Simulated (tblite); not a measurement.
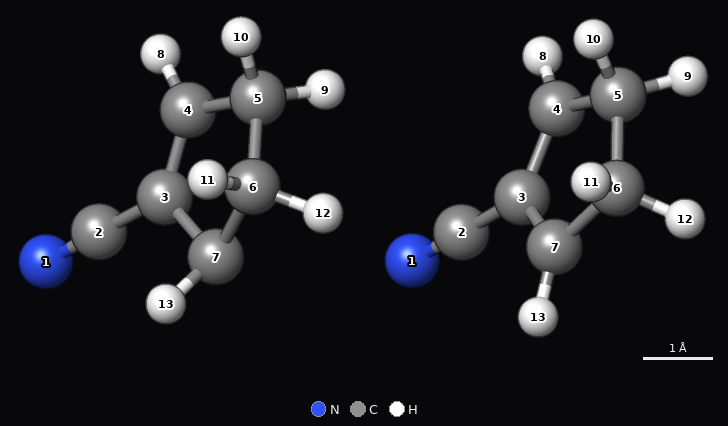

Two geometries of C$_{6}$H$_{6}$N (multiplicity 2), drawn at one scale. One is the start of a relaxation, the other its converged end. Style: ball-and-stick. Shown from a free direction.

The calculation used GFN2-xTB geometry optimisation, gas phase (tblite). 

### Which of the two is the end point?

The right one is the relaxed one. The atom that moves furthest after the best rigid fit is C7 (0.44 Å). By element the largest moves are C 0.44 Å, H 0.36 Å, N 0.04 Å. Some distances before and after: C3–C7 1.509 → 1.386 Å, C3–C4 1.326 → 1.386 Å, C6–C7 1.544 → 1.489 Å, C5–C6 1.497 → 1.541 Å. Among the angles between lasting bonds that change: C3–C7–H13 108.7° → 126.1°, C6–C7–H13 109.8° → 123.9°, C3–C7–C6 102.9° → 109.9°. The energy falls by 103.6 kJ/mol in 54 geometry steps. Cost: 0.2 s on 1 thread of Arm Neoverse V2, with other jobs on the host.
